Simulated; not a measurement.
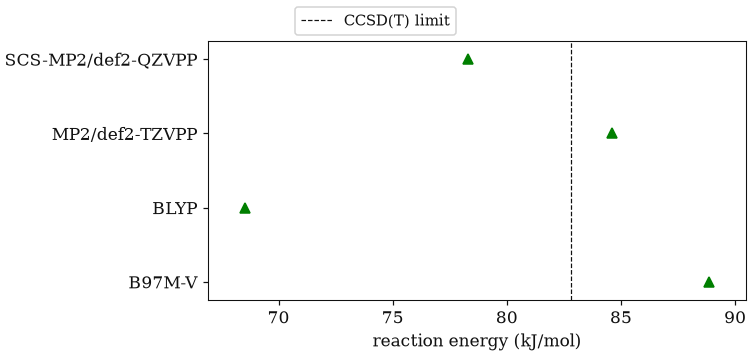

Electronic reaction energy of CH₃BCl₂O (OB(Cl)CCl) + HCl (Cl) → CH₂Cl₂ (ClCCl) + BH₂OCl (OBCl) (SMILES in brackets) at several levels (functionals in def2-TZVPP unless a basis is named), isolated molecules at PBE0-D4 triple-zeta geometries, minima by their frequencies, no zero-point or thermal terms. The line is frozen-core CCSD(T) at the basis limit (MP2 extrapolated from triple and quadruple zeta, plus CCSD(T) less MP2 in a smaller set). No dispersion term is added to BLYP. The distance of SCS-MP2/def2-QZVPP and MP2/def2-TZVPP to the limit includes basis error.

> What range do the values span, the line included?

From 68.5 kJ/mol (BLYP) to 88.9 kJ/mol (B97M-V).

> Give the values.

| level | kJ/mol | less CCSD(T) limit |
| --- | --- | --- |
| SCS-MP2/def2-QZVPP | 78.3 | −4.5 |
| MP2/def2-TZVPP | 84.6 | 1.8 |
| BLYP | 68.5 | −14.3 |
| B97M-V | 88.9 | 6.1 |
| CCSD(T) limit | 82.8 | 0.0 |

Caveats: one conformer of each flexible molecule.
